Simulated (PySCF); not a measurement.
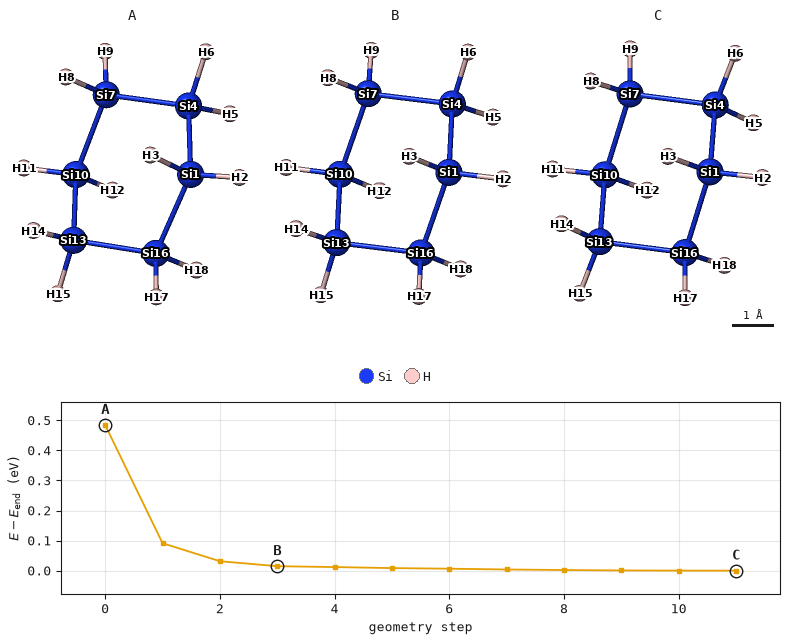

Frames of a relaxation of Si6H12, marked on the history of the run. Style: ball-and-stick. Shown from a free direction.

The start comes from GFN2-xTB. Its atoms were then displaced at random by about 0.03 Å.

Theory: PBE0-D3(BJ)/def2-SVP geometry optimisation, gas phase in PySCF. 

**Describe the path.**

H5 moves most after the best rigid fit: 0.27 Å. Largest moves by element: H 0.27 Å, Si 0.18 Å. Near-neighbour distances that change, for instance: Si1–H2 1.394 → 1.498 Å, Si10–Si13 2.270 → 2.348 Å, Si13–H14 1.430 → 1.498 Å, Si1–H3 1.552 → 1.498 Å. Bond angles that change, for instance: H5–Si4–H6 99.6° → 108.6°, H2–Si1–Si16 118.0° → 111.1°, H3–Si1–Si4 102.0° → 108.9°. The energy falls by 0.484 eV in 11 geometry steps. Cost: 7.7 min on 1 thread of Intel(R) Xeon(R) Processor @ 2.50GHz, with other jobs on the host. From step 0 to 3: Si1 moves most (0.13 Å), energy −0.470 eV. From step 3 to 11: H5 moves most (0.16 Å), energy −0.015 eV.
